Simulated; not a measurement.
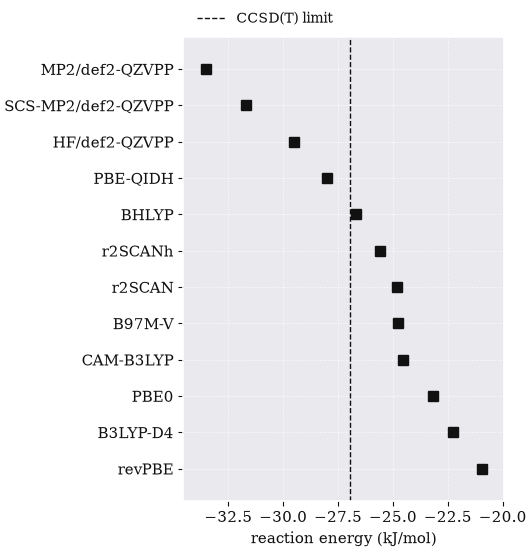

Electronic reaction energy of Si₂H₅OCl (O[SiH2][SiH2]Cl) + PH₃ (P) → SiPH₄Cl (P[SiH2]Cl) + SiH₄O (O[SiH3]) (SMILES in brackets) at several levels (functionals in def2-TZVPP unless a basis is named), isolated molecules at PBE0-D4 triple-zeta geometries, minima by their frequencies, no zero-point or thermal terms. The line is frozen-core CCSD(T) at the basis limit (MP2 extrapolated from triple and quadruple zeta, plus CCSD(T) less MP2 in a smaller set). PBE-QIDH holds a correlation term that converges slowly with the basis, so part of the distance to the limit is basis error. No dispersion term is added to PBE-QIDH, BHLYP, r2SCANh, r2SCAN, CAM-B3LYP, PBE0 and revPBE. The distance of MP2/def2-QZVPP and SCS-MP2/def2-QZVPP to the limit includes basis error.

Question: Which level comes closest to the line (CCSD(T) limit), and which misses most?

Answer: Closest BHLYP (−26.7 kJ/mol), against −26.9 kJ/mol; farthest MP2/def2-QZVPP (−33.5 kJ/mol).

Question: What do zero-point energy and temperature add?

Answer: Zero-point change 1.7 kJ/mol; at 298.15 K and 1 bar the CCSD(T) limit plus thermal terms gives an enthalpy of reaction of −27.0 and a free energy of −29.4 kJ/mol (harmonic PBE0-D4 modes, ideal gas).

Known limits of this run: one conformer of each flexible molecule.
